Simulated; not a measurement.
```yaml
crystal:
  periodic: [false, false, false]
  atoms:
    - {symbol: Cl, position_ang: [-1.938508, -0.091573, -0.567353]}
    - {symbol: Al, position_ang: [0.090216, 0.179069, -0.081506]}
    - {symbol: I, position_ang: [1.144189, -1.916053, 0.678988]}
    - {symbol: H, position_ang: [0.650503, 1.524976, -0.145358]}
basis:
  gaussian: {orbitals: def2-TZVPP}
hamiltonian: {xc: pbe0, dispersion: d4}
output: {forces: true}
```

Geometry: atoms displaced at random (about 0.09 Å) from a stationary point of PBE0-D4.

What structure does this define?

Formula AlClHI. SMILES: `[Cl][AlH][I]`. All atoms lie on one plane. Coordination: 1 Al trigonal planar.

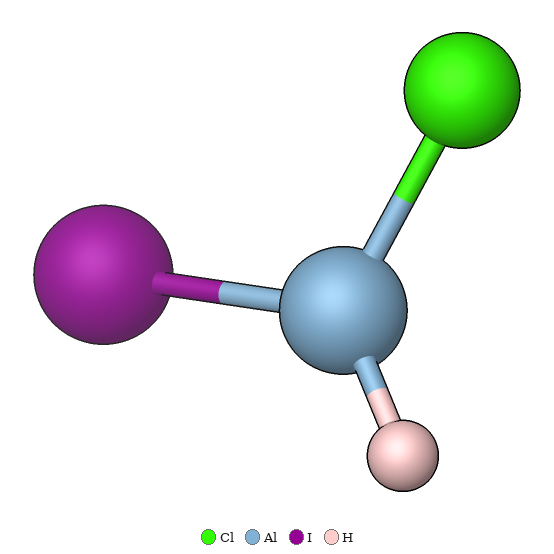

The picture comes from a calculation with the program.

Cost: the PBE0-D4/def2-TZVPP run behind this (4 atoms in its input) took 4.7 s of wall time on 2 threads (processor not recorded). The program was a development build.
